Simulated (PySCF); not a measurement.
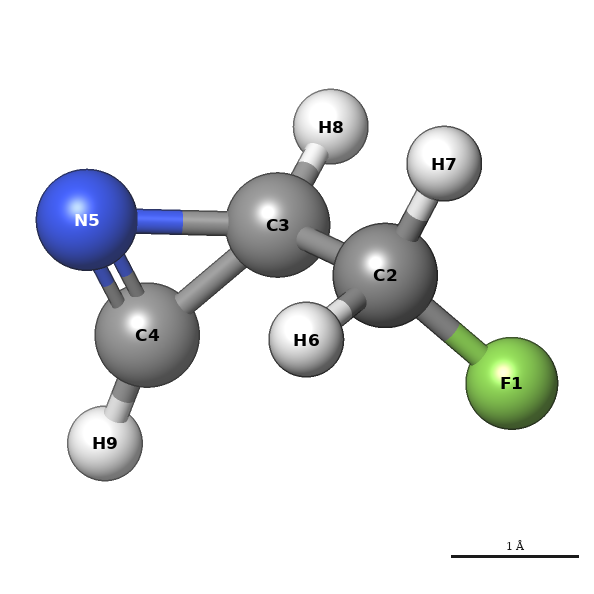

Orthographic view with a scale bar. Computed geometry: PBE0-D3(BJ)/def2-SVP optimisation. No frequency run is at hand to confirm it as a minimum.

Give an XYZ file in the frame of the picture: x to the right, y up, z towards the viewer, origin at the mean of the atomic positions.

```xyz
9
C3H4FN
F    1.77  -0.82   0.39
C    0.77   0.03   0.79
C   -0.08   0.43  -0.38
C   -1.12  -0.44  -0.90
N   -1.59   0.47  -0.19
H    0.14  -0.48   1.55
H    1.23   0.91   1.26
H    0.34   1.21  -1.03
H   -1.45  -1.30  -1.49
```

The PBE0-D3(BJ)/def2-SVP geometry optimisation behind this (9 atoms in its input) took 16 s of wall time on one thread (processor not recorded).
